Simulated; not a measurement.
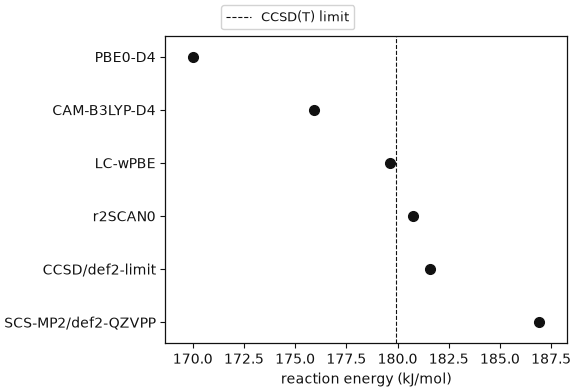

Electronic reaction energy of CH₄OS₂Si (SS[SiH]1CO1) + CH₅BOS (CB(O)S) → C₂H₇BO₂Si (CB(O)[SiH]1CO1) + H₂S₃ (SSS) (SMILES in brackets) at several levels (functionals in def2-TZVPP unless a basis is named), isolated molecules at PBE0-D4 triple-zeta geometries, minima by their frequencies, no zero-point or thermal terms. The line is frozen-core CCSD(T) at the basis limit (MP2 extrapolated from triple and quadruple zeta, plus CCSD(T) less MP2 in a smaller set). No dispersion term is added to LC-wPBE and r2SCAN0. The distance of SCS-MP2/def2-QZVPP to the limit includes basis error. The limit lies 4.7 kJ/mol from CCSD(T)/def2-TZVPP, so the line itself is uncertain by a part of that.

### What range do the values span, the line included?

From 170.0 kJ/mol (PBE0-D4) to 186.9 kJ/mol (SCS-MP2/def2-QZVPP).

### Give the values.

| level | kJ/mol | less CCSD(T) limit |
| --- | --- | --- |
| PBE0-D4 | 170.0 | −9.9 |
| CAM-B3LYP-D4 | 175.9 | −4.0 |
| LC-wPBE | 179.7 | −0.3 |
| r2SCAN0 | 180.8 | 0.9 |
| CCSD/def2-limit | 181.6 | 1.6 |
| SCS-MP2/def2-QZVPP | 186.9 | 7.0 |
| CCSD(T) limit | 179.9 | 0.0 |

Caveats: one conformer of each flexible molecule.
